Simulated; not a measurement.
**BaS (001) on Ta(100): work function and capacitance**

Aim: how a film of BaS (001) changes the work function of Ta(100), and how thick it looks to a field.

Method: plane-wave DFT, PBE-D3(BJ), built-in PAW.

## 1. The structure

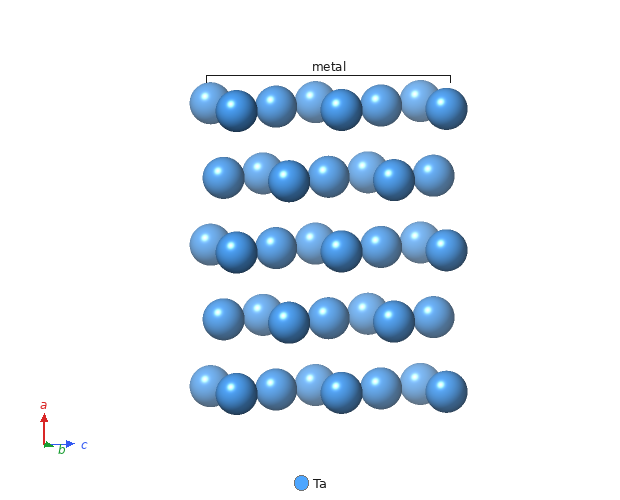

The starting structure, seen from the side, with the c axis across the page (tantalum blue). 2×1×1 cells are drawn. Some periodic images of atoms are drawn too.

The cell holds 10 atoms: 10 Ta. Cell: a = 4.518 Å, b = 4.518 Å, c = 24.810 Å, α = 90.0°, β = 90.0°, γ = 90.0°. Vacuum lies along c.

## 2. The bare metal

The metal alone, strained to the film's lattice, gives the work function from which the change is counted. The dipole correction removes the false field that a one-sided slab makes across the periodic vacuum, so each face gets a flat vacuum level of its own.

Input file input.yaml:

```yaml
crystal:
  lattice:
    - [4.51841233, 0.0, 0.0]
    - [0.0, 4.51841233, 0.0]
    - [0.0, 0.0, 24.8099464147]
  atoms:
    - { symbol: Ta, position: [0.0, 0.0, 0.3627577363] }
    - { symbol: Ta, position: [0.5, 0.5, 0.3627577363] }
    - { symbol: Ta, position: [0.0, 0.5, 0.4313788682] }
    - { symbol: Ta, position: [0.5, 0.0, 0.4313788682] }
    - { symbol: Ta, position: [0.0, 0.0, 0.5] }
    - { symbol: Ta, position: [0.5, 0.5, 0.5] }
    - { symbol: Ta, position: [0.0, 0.5, 0.5686211318] }
    - { symbol: Ta, position: [0.5, 0.0, 0.5686211318] }
    - { symbol: Ta, position: [0.0, 0.0, 0.6372422637] }
    - { symbol: Ta, position: [0.5, 0.5, 0.6372422637] }
kpoints:
  mp_grid: { grid: [8, 8, 1] }
hamiltonian:
  xc: pbe
  dispersion: d3bj
scf:
  occupations: { method: fermi_dirac, width: 0.1 }
  convergence: { dr2_threshold: 1.0e-09 }
efield:
  axis: 3
  dipole_correction: true
  ramp_position: 0.97
  ramp_width: 0.06
relax:
  f_tol: 0.01
  max_steps: 90
  constraints: [{ sites: [0, 1, 2, 3] }]
output:
  write_potential: true
  write_density: true
  volumetric_format: npy
```

Launch:

```sh
> dft run input.yaml --threads 4 --pin off --max-ram 12288MiB --backend cpu --events-out ev --progress --plain --runs-dir out
```

Numbers of over 12 decimals in the logs are rounded to 6 here.

Log:

```text
Engine: dft, aarch64-unknown-linux-gnu
Pseudopotentials: kind: paw
Pseudopotential: Ta, paw, valence charge 13, recommended cutoff 420 eV (normal), Ta.paw
Functional definition: PBE
  parameter kappa = 0.804
  parameter beta = 0.066725
  exchange = pbe_x(kappa = kappa, mu = beta*pi^2/3)
  correlation = pbe_c(beta = beta)
Crystal: 10 atoms, lattice volume = 506.521 Å³
Basis set: ecut = 420 eV, 9947 PW (Γ), exchange–correlation on 64×64×360 points (8 copies of the dense FFT grid, shifted against one another)
Bands: 78, of which v1, the nominal top of the filled ones, is band 65 counted from 1 (64 counted from 0)
Symmetry: 16 space group operations
k-points: 15 of 64
Non-local potential: Ta, projectors of the file, l = 0: 3, l = 1: 2, l = 2: 2, l = 3: 1
PAW form: soft (Blöchl's): semilocal exchange-correlation on the pseudo side does not see the compensation charge
PAW one-centre angular grid: Ta, 590 points (default); XC on 64 Gauss nodes
Initial density: superposition of atomic densities (neutral atoms: chi_scale 0, normalization atom), corrected by the library's trained network
Initial wavefunctions: pseudopotential atomic-orbital guess
Functional: x = pbe(κ = 0.804, μ = 0.219515), c = pbe(β = 0.066725)
SCF iter   1: F=—  HF=-99320.418999 eV  |F-HF|=—  |Δ(HF+E_count)|=         —  Δρ=9.32e-3  dr2=6.23e0  ethr=1.77e-3  p=-0.000 e·Å  D=-5.35e-14 V/Å  ΔV_dip=0.00 eV  dr2_dipole=1.26e-7  V_vac-E_F(+/−)=4.23/4.23 eV  ⟨swp⟩=9.4  Hψ=5634  notcnv=0
efield: sawtooth ramp at fractional position 0.9700 (set: `efield.ramp_position`, or a place that a band, a saddle search or an elastic batch's reference lends), width 0.0600; the density the first Hamiltonian is built on has a dipole p = -0.000 e·Å; the dipole correction subtracts the counter field D = -5.35e-14 V/Å, which shifts the + side's vacuum level by +0.00 eV against the − side's; the planar-averaged density in the ramp window peaks in size at 3.8e-5 e/Å³
preconditioner: auto → LDOS  [metal: Δε(μ)=0.004 eV  Ē_g=3.494 eV  σ=0.100 eV  W_gap=0.01  n_scr=96 (ndim 8)  ℏωp=11.7 eV  f_vac=0.560  D(μ)=11.00/eV (n_scr^D=62)  β→1.0]
SCF iter   2: F=—  HF=-99320.182500 eV  |F-HF|=—  |Δ(HF+E_count)|=   2.36e-1  Δρ=3.93e-3  dr2=6.99e-1  ethr=1.77e-3  p=-0.000 e·Å  D=-3.19e-6 V/Å  ΔV_dip=0.00 eV  dr2_dipole=8.98e-8  V_vac-E_F(+/−)=4.07/4.07 eV  ⟨swp⟩=3.5  Hψ=1777  notcnv=0
SCF iter   3: F=—  HF=-99320.165203 eV  |F-HF|=—  |Δ(HF+E_count)|=   1.73e-2  Δρ=7.26e-4  dr2=1.41e-2  ethr=5.38e-4  p=-0.000 e·Å  D=-4.27e-7 V/Å  ΔV_dip=0.00 eV  dr2_dipole=2.19e-8  V_vac-E_F(+/−)=4.11/4.11 eV  ⟨swp⟩=2.2  Hψ=1371  notcnv=0
SCF iter   4: F=—  HF=-99320.166235 eV  |F-HF|=—  |Δ(HF+E_count)|=   1.03e-3  Δρ=2.18e-4  dr2=6.74e-4  ethr=1.09e-5  p=-0.000 e·Å  D=-4.59e-7 V/Å  ΔV_dip=0.00 eV  dr2_dipole=1.09e-11  V_vac-E_F(+/−)=4.12/4.12 eV  ⟨swp⟩=2.0  Hψ=1520  notcnv=0
SCF iter   5: F=—  HF=-99320.166334 eV  |F-HF|=—  |Δ(HF+E_count)|=   9.89e-5  Δρ=6.40e-5  dr2=7.76e-5  ethr=5.18e-7  p=-0.000 e·Å  D=-3.83e-8 V/Å  ΔV_dip=0.00 eV  dr2_dipole=4.61e-12  V_vac-E_F(+/−)=4.13/4.13 eV  ⟨swp⟩=2.5  Hψ=1599  notcnv=0
SCF iter   6: F=—  HF=-99320.166448 eV  |F-HF|=—  |Δ(HF+E_count)|=   1.15e-4  Δρ=1.37e-5  dr2=3.91e-6  ethr=5.97e-8  p=-0.000 e·Å  D=-7.42e-8 V/Å  ΔV_dip=0.00 eV  dr2_dipole=1.27e-12  V_vac-E_F(+/−)=4.13/4.13 eV  ⟨swp⟩=2.2  Hψ=1656  notcnv=0
SCF iter   7: F=—  HF=-99320.166719 eV  |F-HF|=—  |Δ(HF+E_count)|=   2.71e-4  Δρ=4.70e-6  dr2=5.41e-7  ethr=3.01e-9  p=0.000 e·Å  D=2.50e-8 V/Å  ΔV_dip=-0.00 eV  dr2_dipole=8.80e-13  V_vac-E_F(+/−)=4.14/4.14 eV  ⟨swp⟩=2.9  Hψ=2296  notcnv=0
SCF iter   8: F=—  HF=-99320.166719 eV  |F-HF|=—  |Δ(HF+E_count)|=   7.06e-8  Δρ=1.74e-6  dr2=4.54e-8  ethr=4.16e-10  p=0.000 e·Å  D=2.53e-9 V/Å  ΔV_dip=-0.00 eV  dr2_dipole=3.84e-15  V_vac-E_F(+/−)=4.14/4.14 eV  ⟨swp⟩=2.4  Hψ=2002  notcnv=0
SCF iter   9: F=—  HF=-99320.166719 eV  |F-HF|=—  |Δ(HF+E_count)|=   1.86e-8  Δρ=3.69e-7  dr2=2.01e-9  ethr=3.49e-11  p=0.000 e·Å  D=9.31e-10 V/Å  ΔV_dip=-0.00 eV  dr2_dipole=7.02e-16  V_vac-E_F(+/−)=4.14/4.14 eV  ⟨swp⟩=2.4  Hψ=1990  notcnv=0
SCF iter  10: F=-99320.166719 eV  HF=-99320.166719 eV  |F-HF|=3.06e-10  |Δ(HF+E_count)|=   1.83e-9  Δρ=1.09e-7  dr2=2.84e-10  ethr=1.00e-12  p=0.000 e·Å  D=8.29e-10 V/Å  ΔV_dip=-0.00 eV  dr2_dipole=5.28e-15  V_vac-E_F(+/−)=4.14/4.14 eV  ⟨swp⟩=10.1  Hψ=7930  notcnv=0
SCF 1 converged in 10 iterations: F = -99320.166719 eV  dr2 = 2.84e-10
  greatest PAW one-centre occupation: 1.000 electrons in one spin orbital (limit 2), on the Ta atom at site 5 (counted from 0), in its partial waves of l = 0
relax step   1: F+E_penalty+E_count = -99320.16671939 eV  Δ(F+E_penalty+E_count) = +0.000e0 eV  max|allowed force component| = 8.115e-1 eV/Å  Δτ_max = 0.0000 Å  (10 SCF iters, accepted)
Initial density: handed on by an earlier stage of this run
Initial wavefunctions: those handed on with the density
SCF iter   1: F=—  HF=-99320.659060 eV  |F-HF|=—  |Δ(HF+E_count)|=         —  Δρ=1.53e-2  dr2=1.57e1  ethr=3.10e-3  p=-0.000 e·Å  D=-1.06e-6 V/Å  ΔV_dip=0.00 eV  dr2_dipole=3.06e0  V_vac-E_F(+/−)=4.20/4.20 eV  ⟨swp⟩=7.1  Hψ=3017  notcnv=0
efield: sawtooth ramp at fractional position 0.9700 (set: `efield.ramp_position`, or a place that a band, a saddle search or an elastic batch's reference lends), width 0.0600; the density the first Hamiltonian is built on has a dipole p = -0.000 e·Å; the dipole correction subtracts the counter field D = -1.06e-6 V/Å, which shifts the + side's vacuum level by +0.00 eV against the − side's; the planar-averaged density in the ramp window peaks in size at 5.2e-6 e/Å³
preconditioner: auto → LDOS  [metal: Δε(μ)=0.012 eV  Ē_g=3.471 eV  σ=0.100 eV  W_gap=0.03  n_scr=96 (ndim 8)  ℏωp=11.7 eV  f_vac=0.558  D(μ)=13.00/eV (n_scr^D=96)  β→1.0]
SCF iter   2: F=—  HF=-99320.138525 eV  |F-HF|=—  |Δ(HF+E_count)|=   5.21e-1  Δρ=5.16e-3  dr2=1.09e0  ethr=3.10e-3  p=0.028 e·Å  D=9.91e-3 V/Å  ΔV_dip=-0.25 eV  dr2_dipole=4.21e-1  V_vac-E_F(+/−)=3.98/4.22 eV  ⟨swp⟩=3.3  Hψ=1885  notcnv=0
SCF iter   3: F=—  HF=-99320.127873 eV  |F-HF|=—  |Δ(HF+E_count)|=   1.07e-2  Δρ=3.16e-3  dr2=2.06e-1  ethr=8.41e-4  p=0.014 e·Å  D=5.02e-3 V/Å  ΔV_dip=-0.12 eV  dr2_dipole=2.77e-4  V_vac-E_F(+/−)=4.03/4.15 eV  ⟨swp⟩=3.1  Hψ=2075  notcnv=0
SCF iter   4: F=—  HF=-99320.096115 eV  |F-HF|=—  |Δ(HF+E_count)|=   3.18e-2  Δρ=5.87e-4  dr2=8.47e-3  ethr=1.59e-4  p=0.022 e·Å  D=8.00e-3 V/Å  ΔV_dip=-0.20 eV  dr2_dipole=1.91e-3  V_vac-E_F(+/−)=3.95/4.14 eV  ⟨swp⟩=2.1  Hψ=2071  notcnv=0
[...]
SCF iter   9: F=—  HF=-99320.259811 eV  |F-HF|=—  |Δ(HF+E_count)|=  3.06e-10  Δρ=1.34e-6  dr2=4.77e-8  ethr=4.76e-10  p=0.013 e·Å  D=4.48e-3 V/Å  ΔV_dip=-0.11 eV  dr2_dipole=3.18e-9  V_vac-E_F(+/−)=4.03/4.14 eV  ⟨swp⟩=2.5  Hψ=1922  notcnv=0
SCF iter  10: F=—  HF=-99320.259811 eV  |F-HF|=—  |Δ(HF+E_count)|=   4.64e-9  Δρ=4.33e-7  dr2=1.10e-9  ethr=3.67e-11  p=0.013 e·Å  D=4.48e-3 V/Å  ΔV_dip=-0.11 eV  dr2_dipole=4.44e-12  V_vac-E_F(+/−)=4.03/4.14 eV  ⟨swp⟩=2.8  Hψ=2371  notcnv=0
SCF iter  11: F=-99320.259811 eV  HF=-99320.259811 eV  |F-HF|=2.33e-10  |Δ(HF+E_count)|=   1.91e-9  Δρ=1.66e-7  dr2=3.99e-10  ethr=1.00e-12  p=0.013 e·Å  D=4.48e-3 V/Å  ΔV_dip=-0.11 eV  dr2_dipole=3.04e-11  V_vac-E_F(+/−)=4.03/4.14 eV  ⟨swp⟩=9.4  Hψ=7954  notcnv=0
SCF 3 converged in 11 iterations: F = -99320.259811 eV  dr2 = 3.99e-10
relax step   3: F+E_penalty+E_count = -99320.25981100 eV  Δ(F+E_penalty+E_count) = -9.309e-2 eV  max|allowed force component| = 5.404e-2 eV/Å  Δτ_max = 0.0789 Å  (11 SCF iters, accepted)
[...]
relax step   4: F+E_penalty+E_count = -99320.26035486 eV  Δ(F+E_penalty+E_count) = -5.439e-4 eV  max|allowed force component| = 1.586e-2 eV/Å  Δτ_max = 0.0074 Å  (8 SCF iters, accepted)
SCF iter   1: F=—  HF=-99320.260024 eV  |F-HF|=—  |Δ(HF+E_count)|=         —  Δρ=1.33e-4  dr2=6.46e-4  ethr=7.04e-6  p=0.014 e·Å  D=5.02e-3 V/Å  ΔV_dip=-0.12 eV  dr2_dipole=2.82e-5  V_vac-E_F(+/−)=4.01/4.14 eV  ⟨swp⟩=1.1  Hψ=1473  notcnv=0
efield: sawtooth ramp at fractional position 0.9700 (set: `efield.ramp_position`, or a place that a band, a saddle search or an elastic batch's reference lends), width 0.0600; the density the first Hamiltonian is built on has a dipole p = 0.014 e·Å; the dipole correction subtracts the counter field D = 5.02e-3 V/Å, which shifts the + side's vacuum level by -0.12 eV against the − side's; the planar-averaged density in the ramp window peaks in size at 3.5e-6 e/Å³
preconditioner: auto → LDOS  [metal: Δε(μ)=0.021 eV  Ē_g=3.444 eV  σ=0.100 eV  W_gap=0.05  n_scr=96 (ndim 8)  ℏωp=11.7 eV  f_vac=0.560  D(μ)=11.74/eV (n_scr^D=80)  β→1.0]
SCF iter   2: F=—  HF=-99320.259987 eV  |F-HF|=—  |Δ(HF+E_count)|=   3.70e-5  Δρ=6.09e-5  dr2=1.09e-4  ethr=4.97e-7  p=0.014 e·Å  D=4.85e-3 V/Å  ΔV_dip=-0.12 eV  dr2_dipole=4.45e-5  V_vac-E_F(+/−)=4.02/4.14 eV  ⟨swp⟩=2.0  Hψ=1598  notcnv=0
SCF iter   3: F=—  HF=-99320.259993 eV  |F-HF|=—  |Δ(HF+E_count)|=   5.27e-6  Δρ=2.30e-5  dr2=1.74e-5  ethr=8.42e-8  p=0.014 e·Å  D=4.94e-3 V/Å  ΔV_dip=-0.12 eV  dr2_dipole=3.89e-8  V_vac-E_F(+/−)=4.02/4.14 eV  ⟨swp⟩=2.0  Hψ=1836  notcnv=0
SCF iter   4: F=—  HF=-99320.260120 eV  |F-HF|=—  |Δ(HF+E_count)|=   1.27e-4  Δρ=5.56e-6  dr2=1.02e-6  ethr=1.34e-8  p=0.014 e·Å  D=4.93e-3 V/Å  ΔV_dip=-0.12 eV  dr2_dipole=1.15e-7  V_vac-E_F(+/−)=4.02/4.14 eV  ⟨swp⟩=2.1  Hψ=1745  notcnv=0
SCF iter   5: F=—  HF=-99320.260392 eV  |F-HF|=—  |Δ(HF+E_count)|=   2.72e-4  Δρ=1.48e-6  dr2=9.07e-8  ethr=7.87e-10  p=0.014 e·Å  D=4.92e-3 V/Å  ΔV_dip=-0.12 eV  dr2_dipole=1.16e-8  V_vac-E_F(+/−)=4.02/4.14 eV  ⟨swp⟩=1.9  Hψ=1569  notcnv=0
SCF iter   6: F=—  HF=-99320.260392 eV  |F-HF|=—  |Δ(HF+E_count)|=   2.42e-8  Δρ=2.73e-7  dr2=1.18e-9  ethr=6.97e-11  p=0.014 e·Å  D=4.92e-3 V/Å  ΔV_dip=-0.12 eV  dr2_dipole=2.11e-10  V_vac-E_F(+/−)=4.02/4.14 eV  ⟨swp⟩=2.1  Hψ=1737  notcnv=0
SCF iter   7: F=-99320.260392 eV  HF=-99320.260392 eV  |F-HF|=1.75e-10  |Δ(HF+E_count)|=   1.94e-9  Δρ=7.88e-8  dr2=1.23e-10  ethr=1.00e-12  p=0.014 e·Å  D=4.92e-3 V/Å  ΔV_dip=-0.12 eV  dr2_dipole=4.51e-11  V_vac-E_F(+/−)=4.02/4.14 eV  ⟨swp⟩=9.4  Hψ=7993  notcnv=0
SCF 5 converged in 7 iterations: F = -99320.260392 eV  dr2 = 1.23e-10
relax step   5: F+E_penalty+E_count = -99320.26039199 eV  Δ(F+E_penalty+E_count) = -3.714e-5 eV  max|allowed force component| = 2.108e-4 eV/Å  Δτ_max = 0.0016 Å  (7 SCF iters, accepted)
NSCF: frozen V_eff on 15 k-points
the search or the solves at the SCF's close seem to have found levels that the self-consistency loop had missed (the run counts 2). By its estimate they hold under 1e-12 electrons; where the run keeps them, the occupations were computed again with them
WARN: The output density's exchange-correlation potential varies sharply where the density is thin. Do not read a vacuum level from v_tot or v_xc, or from such a field of the output density. On a cell that repeats whose density bears no net charge and no dipole along the vacuum's axis use v_es (v_loc + v_h of the components); under efield.dipole_correction with no amplitude use v_es + v_field, which holds any externa [...]
SCF converged after 7 iterations
Free energy (F): -99320.260392 eV
Harris-Foulkes:  -99320.260392 eV  (|F-HF|=1.75e-10)
Internal energy: -99319.872614 eV  (E = F + TS)
E sigma→0 (E₀):  -99320.066503 eV
Entropy (-TS):   -0.387778 eV (-38.778 meV/atom)
Fermi energy:    4.279054 eV
Dipole field:    D = 0.004924 V/Å  (p = 0.013783 e·Å, saw-weighted, corrected)
Work function:   Φ+ = 4.0169 eV   Φ− = 4.1390 eV
Levels:          The Fermi level and band energies are counted from a zero that moves with the ramp; work functions are not
--- Per-component energies (eV) ---
  E_band       = -2949.646922
  E_kinetic    = 3652.217431
  E_local      = -140924.861078  (includes V_loc(G=0)·N_el)
  E_nonlocal   = 150.738116
  E_hartree    = 68665.728040
  E_xc         = -2177.511120
  E_vxc        = -2030.893851  (∫ρ·V_xc dr)
  E_paw        = -83965.905825  (= ΣΔE_a)
  E_vpaw       = -1128.307578  (= ΣTr[D̂ρ^β])
  E_aug_tail   = 0.001451  (compensation charges beyond the density's cutoff)
  E_efield     = 0.000034  (sawtooth field / dipole correction)
  E_vefield    = 0.002856  (∫n·V_field dr)
  E_ewald      = 55284.447602
  E_disp       = -4.727266  (pairwise vdW)
  E_smearing   = -0.387778  (= −TS)
  E_closure    = 0.000000  (closes the sum)
  Σ components = -99320.260392   (vs F -99320.260392, Δ=0.00e0)
--- Forces (eV/Å), atoms counted from 1 ---
  atom   1  Ta     0.00000000     0.00000000     0.81042416
  atom   2  Ta     0.00000000    -0.00000000     0.81042416
  atom   3  Ta     0.00000000     0.00000000    -0.81052308
  atom   4  Ta     0.00000000     0.00000000    -0.81052308
  atom   5  Ta     0.00000000    -0.00000000    -0.00021081
  atom   6  Ta     0.00000000     0.00000000    -0.00021081
  atom   7  Ta    -0.00000000     0.00000000     0.00017677
  atom   8  Ta    -0.00000000    -0.00000000     0.00017677
  atom   9  Ta    -0.00000000    -0.00000000     0.00012719
  atom  10  Ta    -0.00000000     0.00000000     0.00012719
  max |Σ_I F_I| component: 1.16e-5 eV/Å
--- Band table (eV; the first three rows and the last of 15) ---
  k-point 0: bands = [... 61 lower, 4.5168, 4.5168, 4.6015, 4.6015, 4.8376, 4.8888, 4.8888, 5.4814, ... 9 higher]
  k-point 1: bands = [... 61 lower, 4.1560, 4.2558, 4.3718, 4.6178, 4.7663, 4.7986, 4.9218, 5.3029, ... 9 higher]
  k-point 2: bands = [... 61 lower, 3.7612, 3.9202, 3.9369, 4.4376, 4.5442, 4.6832, 4.8212, 5.0819, ... 9 higher]
  k-point 14: bands = [... 61 lower, 3.7727, 3.9961, 3.9961, 4.0824, 4.0824, 4.6492, 4.6492, 4.8239, ... 9 higher]
--- Relaxed structure (5 steps of the walk, 4 accepted, 0 SCFs on fresh bases) ---
  F+E_penalty+E_count = -99320.26039199 eV   max|allowed force component| = 2.108e-4 eV/Å
  atoms:
    - { symbol: Ta, position: [0.0, 0.0, 0.3627577363] }
    - { symbol: Ta, position: [0.5, 0.5, 0.3627577363] }
    - { symbol: Ta, position: [0.0, 0.5, 0.4313788682] }
    - { symbol: Ta, position: [0.5, 0.0, 0.4313788682] }
    - { symbol: Ta, position: [0, 0, 0.500877] }
    - { symbol: Ta, position: [0.5, 0.5, 0.500877] }
    - { symbol: Ta, position: [0, 0.5, 0.570276] }
    - { symbol: Ta, position: [0.5, 0, 0.570276] }
    - { symbol: Ta, position: [0, 0, 0.633832] }
    - { symbol: Ta, position: [0.5, 0.5, 0.633832] }
```

Elapsed: 84 s, on 4 threads of Arm Neoverse V1, shared host; peak memory 1.2 GiB; 5.6 min of CPU time.

The steps of the relaxation:

| step | energy less that of the first step (eV) | largest force component (eV/Å) |
| --- | --- | --- |
| 1 | 0.0000 | 0.8115 |
| 2 | 0.0710 | 1.4214 |
| 3 | -0.0931 | 0.0540 |
| 4 | -0.0936 | 0.0159 |
| 5 | -0.0937 | 0.0002 |

Relaxation step 2 was tried and not accepted.

Forces are held to the 16 operations that the run works with; a distortion that breaks them can't arise in this run.

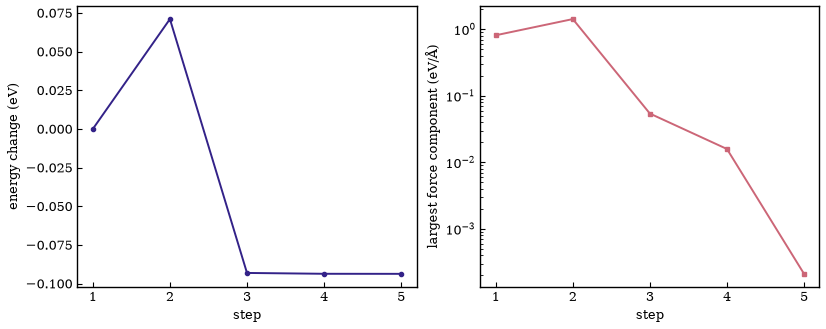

Energy and largest force along the relaxation.

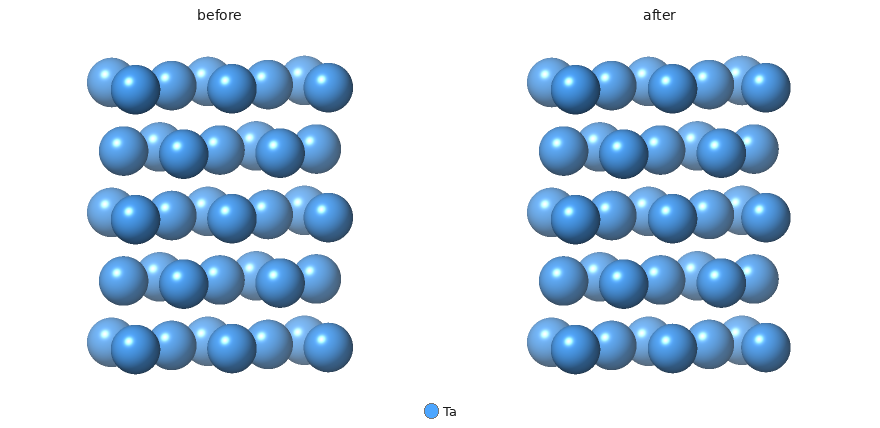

The structure before and after the relaxation, drawn at the same scale.

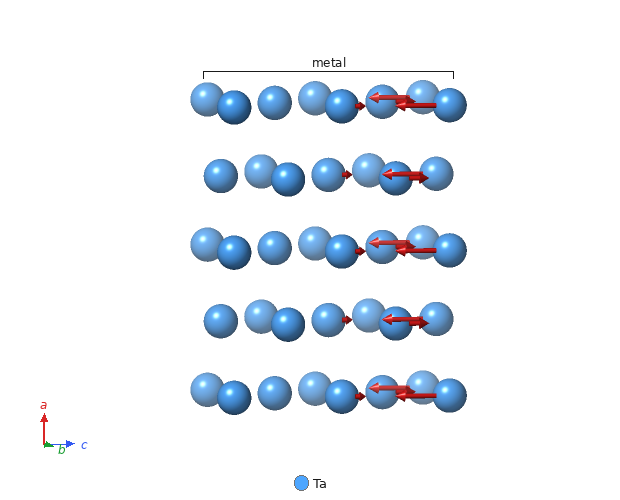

Displacements in the relaxation, exaggerated; the longest in the cell stands for 0.08 Å. 2×1×1 cells are drawn. Some periodic images of atoms are drawn too.

The atoms that moved most (Å):

| atom | dx | dy | dz | length |
| --- | --- | --- | --- | --- |
| Ta9 | 0.000 | 0.000 | -0.085 | 0.085 |
| Ta10 | 0.000 | 0.000 | -0.085 | 0.085 |
| Ta7 | 0.000 | 0.000 | 0.041 | 0.041 |
| Ta8 | 0.000 | 0.000 | 0.041 | 0.041 |
| Ta5 | 0.000 | 0.000 | 0.022 | 0.022 |
| Ta6 | 0.000 | 0.000 | 0.022 | 0.022 |

Numbers from this step:

```yaml
energy_at_zero_smearing: -99320.0665 eV
work_function_upper_face: 4.017 eV
work_function_lower_face: 4.139 eV
dipole_along_the_normal: 0.01378 e·Å
step_between_the_vacuum_levels: -0.1222 eV
```

Running mean over 1.702 and then 3.195 Å of the planar mean; the ramp of the sawtooth is left out. Electron's electrostatic potential energy less the Fermi level against z:

| z (Å) | electron's electrostatic potential energy less the Fermi level (eV) |
| --- | --- |
| 4 | 4.13 |
| 6 | 3.57 |
| 8 | -3.49 |
| 10 | -10.4 |
| 12 | -10.6 |
| 14 | -11.1 |
| 16 | -7.11 |
| 18 | 1.93 |
| 20 | 3.98 |

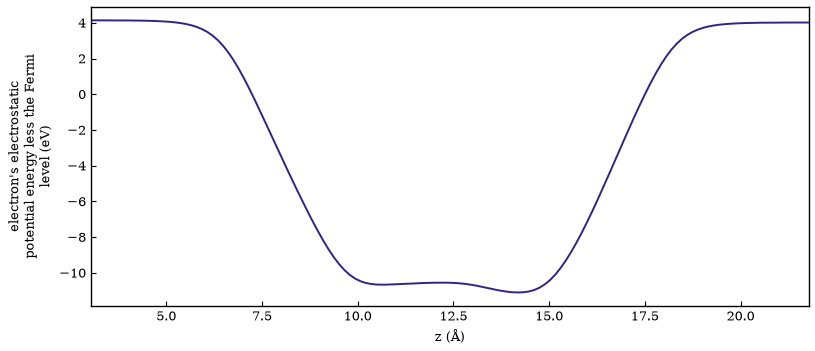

Electron's electrostatic potential energy less the Fermi level, plotted against z.

The relaxation took 5 steps and lowered the energy by 0.094 eV; the largest force on the free atoms ends at 2.1e-4 eV/Å.

The work function of the upper face is 4.02 eV.

(Continued in part 2 of 5.)

[Logs are printed without paths, hosts, clocks, repeated set-up lines and the standing remarks that a program may print on its own settings, such as how far it seeks lower states.]

[Hosts, paths, dates, database ids (printed as entryN), source tags and the programs' standing remarks are cut or masked in the printed files.]

[Maps of the electrostatic potential energy from the program leave out the sawtooth potential of an applied field or a dipole correction, so their vacuum need not be flat; planar profiles and work functions include it.]
